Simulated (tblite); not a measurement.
# C7H15NOSi: geometry relaxation

C7H15NOSi, computed with GFN2-xTB geometry optimisation, gas phase (tblite 0.8.0).

It belongs to a series of runs on one base structure; here: constitutional isomer.

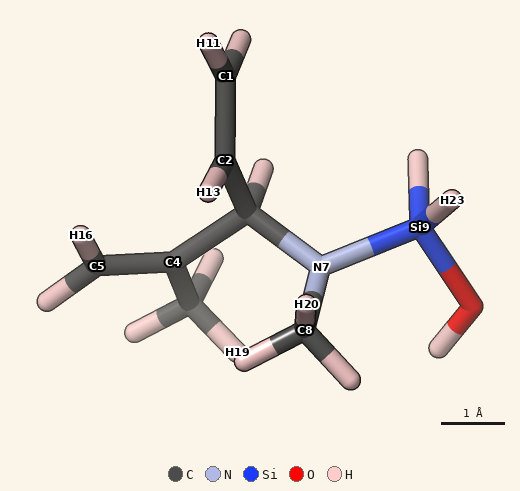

The structure as given in the input (stick view, seen at a tilt; atoms are numbered from 1 in the order of the input).

Input:
```
{"job": {"kind": "relax", "xc": "GFN2-xTB", "basis": "xTB"}, "charge": 0, "multiplicity": 1}
C     -1.297300    -2.326600     1.314600
C     -1.032100    -1.489100     0.289600
C     -0.284400    -0.174500     0.440000
C     -1.168800     1.071200     0.157000
C     -2.436500     1.040900    -0.282900
C     -0.522900     2.386100     0.490400
N      0.973300    -0.142500    -0.342900
C      0.741000    -0.205900    -1.785000
Si     2.410500    -0.828500     0.326400
O      3.598900     0.149500    -0.254500
H     -1.840900    -3.255700     1.139600
H     -1.017900    -2.099100     2.337600
H     -1.357100    -1.775300    -0.688700
H     -0.034500    -0.065100     1.500900
H     -3.000000     1.968100    -0.442300
H     -2.958400     0.121100    -0.511000
H     -1.208000     3.231000     0.374100
H     -0.175500     2.389200     1.532700
H      0.339700     2.574000    -0.154800
H      0.492900    -1.225200    -2.112200
H      1.622300     0.113600    -2.341800
H     -0.065700     0.463400    -2.117500
H      2.573900    -2.202300    -0.149000
H      2.349600    -0.728800     1.797400
H      3.286900     1.034600    -0.508700
```

The first line tells a small driver script what to run in tblite; the rest is the geometry in Å.

Launched with:
```bash
OMP_NUM_THREADS=1 python <driver script> task.json out
```

The program's output:
```
step      E/eV     max force
  0    -853.42809    1.671
  1    -853.49449    1.344
  2    -853.53878    0.609
  3    -853.57575    0.503
  4    -853.59678    0.420
  5    -853.61146    0.250
  6    -853.62229    0.345
  7    -853.62986    0.255
  8    -853.63592    0.175
  9    -853.64352    0.211
 10    -853.65132    0.224
 11    -853.65747    0.186
 12    -853.66137    0.123
 13    -853.66459    0.132
 14    -853.66796    0.166
 15    -853.67144    0.169
 16    -853.67433    0.133
 17    -853.67668    0.111
 18    -853.67892    0.127
 19    -853.68128    0.115
 20    -853.68358    0.098
 21    -853.68579    0.115
 22    -853.68807    0.110
 23    -853.69073    0.134
 24    -853.69359    0.146
 25    -853.69632    0.117
 26    -853.69842    0.151
 27    -853.70023    0.090
 28    -853.70156    0.069
 29    -853.70282    0.077
 30    -853.70413    0.082
 31    -853.70547    0.088
 32    -853.70652    0.073
 33    -853.70711    0.044
 34    -853.70743    0.055
 35    -853.70771    0.039
 36    -853.70800    0.044
 37    -853.70829    0.036
 38    -853.70856    0.044
 39    -853.70884    0.064
 40    -853.70915    0.055
 41    -853.70948    0.037
 42    -853.70977    0.039
 43    -853.71007    0.054
 44    -853.71049    0.068
 45    -853.71109    0.068
 46    -853.71180    0.060
 47    -853.71251    0.061
 48    -853.71323    0.050
 49    -853.71407    0.065
 50    -853.71504    0.072
 51    -853.71602    0.064
 52    -853.71686    0.066
 53    -853.71763    0.058
 54    -853.71851    0.062
 55    -853.71940    0.057
 56    -853.72010    0.050
 57    -853.72058    0.044
 58    -853.72098    0.051
 59    -853.72140    0.042
 60    -853.72179    0.035
 61    -853.72206    0.027
 62    -853.72223    0.037
 63    -853.72240    0.035
 64    -853.72258    0.028
 65    -853.72280    0.032
 66    -853.72290    0.028
 67    -853.72307    0.029
 68    -853.72322    0.024
 69    -853.72337    0.024
 70    -853.72347    0.024
 71    -853.72357    0.021
 72    -853.72366    0.023
 73    -853.72376    0.025
 74    -853.72384    0.023
 75    -853.72393    0.023
 76    -853.72402    0.020
 77    -853.72409    0.015
 78    -853.72413    0.010
```

Trajectory as extended XYZ (Å, eV, eV/Å), 4 of the 79 frames kept, from step=0 to step=78:
```
25
Properties=species:S:1:pos:R:3:forces:R:3 step=0 energy=-853.42809
C    -1.2973   -2.3266    1.3146    0.1580   0.8710  -1.1480
C    -1.0321   -1.4891    0.2896   -0.0850  -0.5220   1.5850
C    -0.2844   -0.1745    0.4400   -0.5120   0.2230  -0.3100
C    -1.1688    1.0712    0.1570   -0.6340  -0.2760  -0.3510
C    -2.4365    1.0409   -0.2829    0.7540   0.0810   0.1650
C    -0.5229    2.3861    0.4904    0.2110   0.1550   0.1520
N     0.9733   -0.1425   -0.3429   -1.3190   0.3150   0.0250
C     0.7410   -0.2059   -1.7850   -0.0470  -0.0140   0.0000
Si    2.4105   -0.8285    0.3264    0.0770   0.2720  -0.0290
O     3.5989    0.1495   -0.2545   -0.4280   0.2550  -0.0610
H    -1.8409   -3.2557    1.1396    0.2710   0.3620   0.1450
H    -1.0179   -2.0991    2.3376   -0.0410  -0.0730  -0.2920
H    -1.3571   -1.7753   -0.6887    0.0050   0.0520  -0.3710
H    -0.0345   -0.0651    1.5009    0.2920  -0.1290  -0.0730
H    -3.0000    1.9681   -0.4423    0.3200  -0.5400   0.1520
H    -2.9584    0.1211   -0.5110    0.1370   0.1690   0.0380
H    -1.2080    3.2310    0.3741   -0.0040  -0.2790  -0.0480
H    -0.1755    2.3892    1.5327   -0.0090  -0.0770  -0.2870
H     0.3397    2.5740   -0.1548   -0.0430  -0.1380   0.1220
H     0.4929   -1.2252   -2.1122    0.0230   0.1270   0.0060
H     1.6223    0.1136   -2.3418    0.2020  -0.1130   0.2460
H    -0.0657    0.4634   -2.1175    0.0250  -0.1450   0.4420
H     2.5739   -2.2023   -0.1490    0.2900   0.0560   0.0450
H     2.3496   -0.7288    1.7974   -0.0210   0.0010  -0.3110
H     3.2869    1.0346   -0.5087    0.3770  -0.6340   0.1570
25
Properties=species:S:1:pos:R:3:forces:R:3 step=26 energy=-853.69842
C    -1.3284   -2.3159    1.2847    0.0020   0.0170  -0.0300
C    -1.0912   -1.4781    0.2929    0.0010  -0.0230   0.0130
C    -0.3508   -0.1809    0.4639   -0.0490  -0.0070   0.0740
C    -1.1887    1.0547    0.1738    0.0150   0.0000  -0.0210
C    -2.4274    1.0020   -0.2883    0.0210  -0.0340  -0.0100
C    -0.4901    2.3474    0.4720    0.0140  -0.0140  -0.0020
N     0.8774   -0.1482   -0.3179   -0.0370   0.0140  -0.0140
C     0.6641   -0.1568   -1.7463    0.0090  -0.0150  -0.0640
Si    2.3658   -0.7655    0.2946   -0.0230   0.0440  -0.0220
O     3.5899    0.0376   -0.4116    0.0570   0.1380  -0.0210
H    -1.8375   -3.2524    1.1297    0.0010  -0.0130   0.0130
H    -1.0287   -2.0977    2.2965   -0.0070   0.0050   0.0100
H    -1.3964   -1.7372   -0.7112    0.0210   0.0650  -0.0210
H    -0.0421   -0.1138    1.5123   -0.0010   0.0010   0.0650
H    -3.0092    1.8888   -0.4824    0.0530   0.0080   0.0440
H    -2.9157    0.0655   -0.4896   -0.0520  -0.0170  -0.0080
H    -1.1462    3.1992    0.3099   -0.0110  -0.0330  -0.0090
H    -0.1489    2.3529    1.5060   -0.0170   0.0180   0.0290
H     0.3909    2.4558   -0.1583    0.0010  -0.0270  -0.0270
H     0.4009   -1.1502   -2.1179   -0.0180  -0.0720  -0.0690
H     1.5792    0.1520   -2.2434    0.0800   0.0200  -0.0380
H    -0.1351    0.5328   -2.0198   -0.0250   0.0490   0.0330
H     2.7491   -2.1260   -0.0640   -0.0490  -0.0380   0.0040
H     2.2903   -0.5356    1.7329    0.0180   0.0410   0.0650
H     3.6180    0.9937   -0.4095   -0.0050  -0.1250   0.0050
25
Properties=species:S:1:pos:R:3:forces:R:3 step=52 energy=-853.71686
C    -1.3483   -2.3418    1.2416   -0.0060   0.0050  -0.0100
C    -1.0825   -1.4997    0.2608   -0.0060  -0.0180   0.0090
C    -0.3534   -0.2020    0.4635   -0.0180  -0.0110   0.0060
C    -1.2019    1.0279    0.2008    0.0180   0.0070  -0.0580
C    -2.4566    0.9809   -0.2141    0.0110   0.0060  -0.0180
C    -0.4891    2.3205    0.4581    0.0160   0.0070   0.0130
N     0.8722   -0.1317   -0.3230   -0.0040   0.0010   0.0340
C     0.6814   -0.1142   -1.7573   -0.0010  -0.0240   0.0380
Si    2.3592   -0.7073    0.3259   -0.0100  -0.0210  -0.0060
O     3.5993   -0.0460   -0.4914    0.0230   0.0070   0.0070
H    -1.8589   -3.2761    1.0789    0.0060  -0.0090  -0.0320
H    -1.0738   -2.1278    2.2618    0.0000   0.0170   0.0030
H    -1.3599   -1.7407   -0.7556   -0.0060   0.0250  -0.0050
H    -0.0523   -0.1610    1.5176    0.0500   0.0320  -0.0280
H    -3.0209    1.8836   -0.3793   -0.0380  -0.0050  -0.0010
H    -2.9701    0.0542   -0.4001   -0.0140  -0.0020   0.0220
H    -1.1125    3.1707    0.1940   -0.0010   0.0010   0.0070
H    -0.2162    2.3931    1.5097   -0.0290   0.0050   0.0430
H     0.4351    2.3606   -0.1148   -0.0060  -0.0050  -0.0310
H     0.3878   -1.0933   -2.1485   -0.0030  -0.0140  -0.0390
H     1.6231    0.1643   -2.2273   -0.0320   0.0020  -0.0160
H    -0.0872    0.6106   -2.0354    0.0200   0.0050   0.0450
H     2.6585   -2.1215    0.1240    0.0090  -0.0150   0.0300
H     2.3349   -0.2786    1.7239    0.0170  -0.0060   0.0100
H     3.7211    0.8994   -0.5046    0.0040   0.0110  -0.0240
25
Properties=species:S:1:pos:R:3:forces:R:3 step=78 energy=-853.72413
C    -1.3572   -2.3523    1.1936    0.0080   0.0030  -0.0020
C    -1.0737   -1.4931    0.2335   -0.0020   0.0030   0.0030
C    -0.3443   -0.1997    0.4603   -0.0010   0.0020   0.0040
C    -1.2014    1.0274    0.2033    0.0020   0.0010  -0.0040
C    -2.4699    0.9663   -0.1673    0.0040  -0.0010  -0.0010
C    -0.4989    2.3278    0.4517   -0.0010   0.0010   0.0030
N     0.8878   -0.1311   -0.3155   -0.0020  -0.0020   0.0030
C     0.6961   -0.1014   -1.7486    0.0000   0.0020   0.0020
Si    2.3678   -0.6950    0.3609   -0.0060  -0.0070   0.0000
O     3.6139   -0.1270   -0.5155   -0.0040   0.0050   0.0000
H    -1.8658   -3.2825    1.0012    0.0060   0.0030  -0.0040
H    -1.0965   -2.1559    2.2209   -0.0030  -0.0060   0.0050
H    -1.3411   -1.7093   -0.7911   -0.0070   0.0010   0.0020
H    -0.0425   -0.1616    1.5138   -0.0040  -0.0010   0.0050
H    -3.0545    1.8594   -0.3159    0.0000  -0.0030  -0.0040
H    -2.9811    0.0325   -0.3226   -0.0020   0.0010  -0.0020
H    -1.1074    3.1675    0.1259    0.0060   0.0020   0.0000
H    -0.2922    2.4376    1.5162   -0.0030  -0.0040   0.0030
H     0.4555    2.3477   -0.0705   -0.0060   0.0000  -0.0020
H     0.3811   -1.0685   -2.1548    0.0090   0.0000   0.0030
H     1.6366    0.1676   -2.2254    0.0000  -0.0020  -0.0010
H    -0.0600    0.6429   -2.0082   -0.0020   0.0000  -0.0040
H     2.6439   -2.1275    0.2915   -0.0060   0.0010  -0.0030
H     2.3703   -0.1582    1.7230    0.0070   0.0030   0.0010
H     3.7226    0.8105   -0.6514    0.0060  -0.0030  -0.0070
```

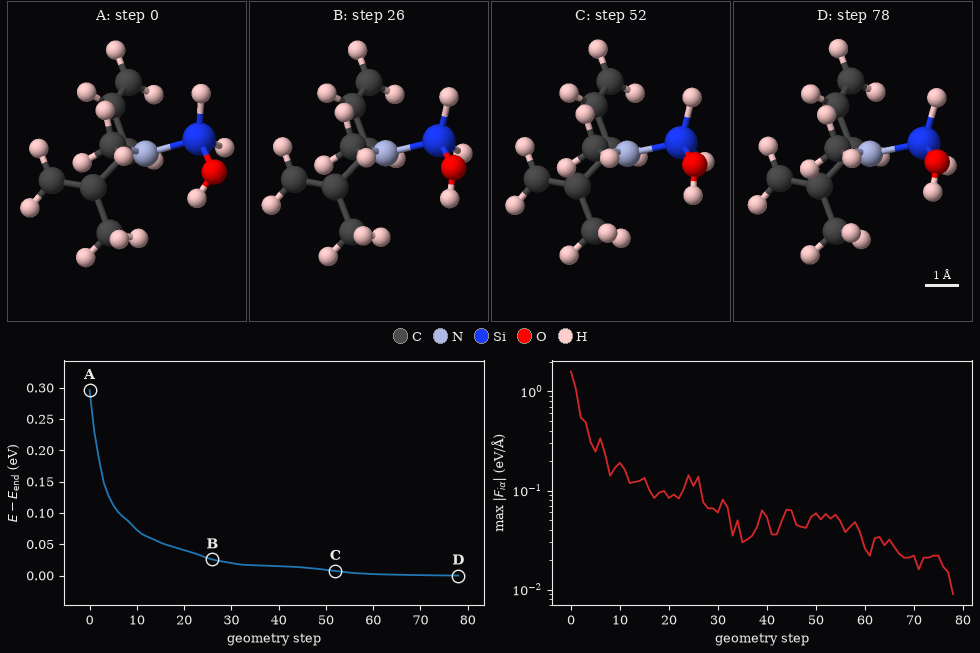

Frames of the relaxation (ball-and-stick view, seen at a tilt) above the curves, on which the letters mark them (steps are counted from 0).

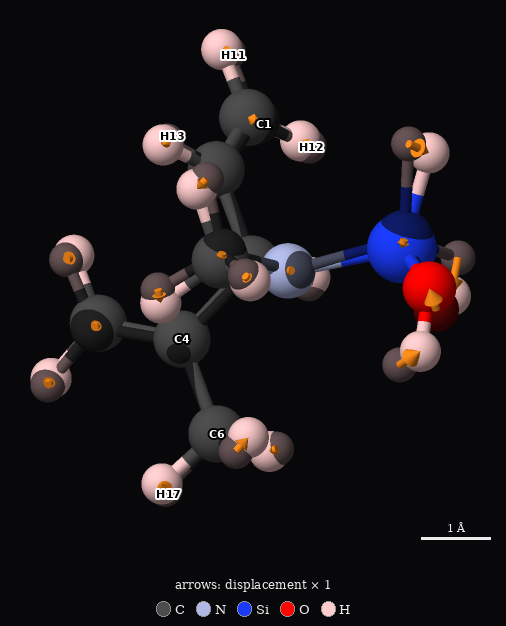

Start (faint) and end (solid) with the displacements as orange arrows, at true length (ball-and-stick view, seen at a tilt). The two geometries are laid on each other by the best rigid fit. The atom that moves furthest after the best rigid fit is H24 (0.57 Å). By element the largest moves are H 0.57 Å, O 0.38 Å, Si 0.14 Å, C 0.14 Å, N 0.09 Å. Among the contacts that change: C3–C4 1.554 → 1.519 Å, C1–C2 1.350 → 1.319 Å, C3–N7 1.482 → 1.458 Å, C4–C5 1.342 → 1.323 Å. Among the angles that change: O10–Si9–H23 111.3° → 99.9°, N7–Si9–H23 109.9° → 117.7°, Si9–O10–H25 113.7° → 120.5°. After 78 geometry steps the energy has fallen by 0.296 eV. The largest force component goes from 1.6 to 0.009 eV/Å. (Atoms are counted from 1 in the order of the input.)

Results in brief:

```csv
quantity,value
outcome,converged
total energy,−853.7241 eV
hardware,"1 CPU thread, shared host"
wall time,0.68 s
peak memory,0.18 GiB
```

Hardware: one thread of Arm Neoverse V2. The machine was shared with other jobs.
